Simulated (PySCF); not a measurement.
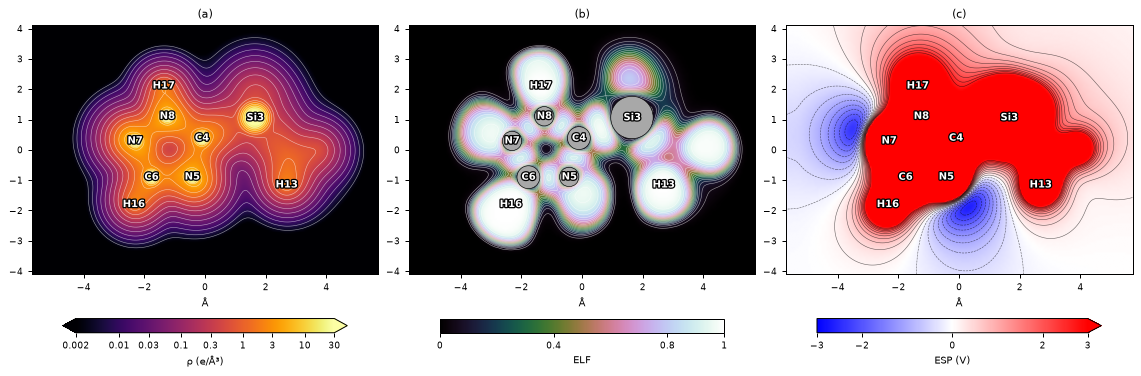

The picture shows: C3H9N3Si2 (SMILES [SiH3]C[SiH2]c1ncn[nH]1). (a) total electron density; (b) ELF; (c) molecular electrostatic potential on the plane of atoms C4, N5 and C6. Grey discs cover the atomic cores in the ELF map.

Geometry: GFN2-xTB.

Level of theory: PySCF, PBE0/pcSseg-1, SCF density, gas phase, non-relativistic.

```xyz
17

Si   -2.2019    1.0571   -0.3658
C    -1.6813   -0.7761   -0.3387
Si   -0.4193   -1.2404    0.9880
C     1.1632   -0.2953    0.6382
N     1.4747    0.2701   -0.5133
C     2.6803    0.8238   -0.2991
N     3.1432    0.6397    0.9153
N     2.1757   -0.0719    1.5038
H    -1.0431    1.9275   -0.5378
H    -2.8773    1.3740    0.8985
H    -3.1506    1.2604   -1.4658
H    -2.5684   -1.3982   -0.2202
H    -1.2571   -1.0233   -1.3120
H    -0.0875   -2.6736    0.9823
H    -0.8391   -0.8679    2.3484
H     3.2193    1.3684   -1.0468
H     2.2623   -0.3620    2.4645
```

**Read the bonding off the picture.**

Atoms in the plane: Si, C, N and H.
C–N (1.31 Å): ρ at the midpoint is about 2.6 e/Å³; the ELF peaks at about 0.90 between the atoms (localised, covalent bonding).
N–N (1.34 Å): ρ at the midpoint is about 2.5 e/Å³; the ELF peaks at about 0.90 between the atoms, as expected for localised, covalent bonding.
C–Si (1.88 Å): ρ at the midpoint is about 0.94 e/Å³; the ELF peaks at about 1 between the atoms, as expected for a shared electron pair.
N–H (1.01 Å): ρ is about 3 e/Å³ halfway; the ELF climbs to about 1 towards the hydrogen, as it does in any bond to H; a covalent bond by its length.
C–H (1.07 Å): ρ is about 2.1 e/Å³ halfway; the ELF climbs to about 1 towards the hydrogen; a covalent bond by its length.
The ELF also peaks beside N5 and N7, away from the bonds: lone-pair regions.
Outside the dense part of the molecule the potential is most negative (−2.6 V) near N5.

Run time: the PBE0/pcSseg-1 NMR shielding run behind this (17 atoms in its input) took 1.7 min (wall time) on one thread of Intel Xeon at 2.5 GHz, with a peak memory of 0.86 GiB. The host was shared with other jobs.
